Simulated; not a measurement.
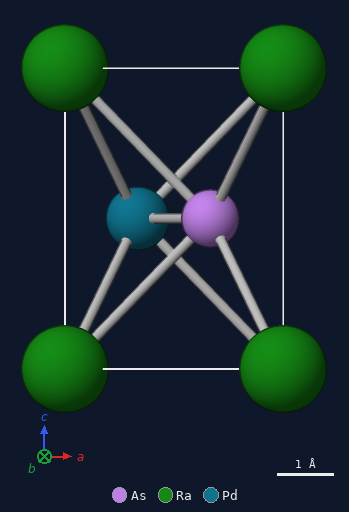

Solid RaAsPd (built on the BaAsPd-type type) (coarse preliminary run), before the relaxation. A ball-and-stick model of the cell of the calculation, seen along the b axis.

Case: volume 32.360 Å^3/atom.

Method: DFT PBEsol, scalar-relativistic, plane waves, PAW.

Input
```yaml
crystal:
  lattice:
    - [4.5448169708, -1.0e-10, 0.0]
    - [-2.2724084853, 3.9359269523, 0.0]
    - [0.0, 0.0, 5.4270687906]
  atoms:
    - { symbol: As, position: [0.6666666667, 0.3333333333, 0.5] }
    - { symbol: Ra, position: [0.0, 0.0, 0.0] }
    - { symbol: Pd, position: [0.3333333333, 0.6666666667, 0.5] }
basis:
  ecutwfc: 600
  ecutrho_ratio: 5
kpoints:
  mp_grid: { grid: [4, 4, 4] }
hamiltonian:
  xc: pbesol
scf:
  occupations: { method: gaussian, width: 0.05 }
output:
  forces: true
  stress: true
  eigenvalues: true
relax:
  f_tol: 0.04
  max_steps: 40
  cell: { stress_tol: 0.4, fix: [volume] }
```

Launched with:
```bash
dft run input.yaml --threads 4 --pin off --max-ram 4096MiB --backend cpu --events-out ev --progress --plain --runs-dir out
```

Question: Where does the relaxation end?

Answer: No atom moves by more than 0.005 Å relative to the cell. The drawn cell changes at constant volume: a = b 4.545 → 4.563 Å (+0.4 %), c 5.427 → 5.385 Å (−0.8 %). Among the contacts that change: As1–Pd3 2.624 → 2.634 Å, Ra2–Pd3 3.775 → 3.767 Å, As1–Ra2 3.775 → 3.767 Å. The space group stays P-6m2 (No. 187). After 1 accepted move (2 points after the start) the energy has fallen by 0.7 meV per atom. All forces vanish by symmetry, so only the cell relaxes. The pressure goes from −7.74 to −7.81 GPa. At 1 point the geometry stayed and the basis and grid were re-selected for the new cell (energy shift of less than 0.05 meV per atom at most each time).

History of the run:

```csv
step,"E − E(0), meV/atom","pressure, GPa",note
0,0.00,-7.74,
1,-0.70,-7.81,
2,-0.70,-7.81,"same geometry, new basis"
```

Final geometry:

```xyz
3
Lattice="4.5626 0.0000 0.0000 -2.2813 3.9513 0.0000 0.0000 0.0000 5.3850" Properties=species:S:1:pos:R:3 pbc="T T T"
As    2.2813    1.3171    2.6925
Ra    4.5626    0.0000    0.0000
Pd    0.0000    2.6342    2.6925
```

Run time: a run of the PBEsol fixed-volume relaxation behind this (3 atoms in its input) took 11 s of wall time on 4 threads (processor not recorded). The program was a development build.
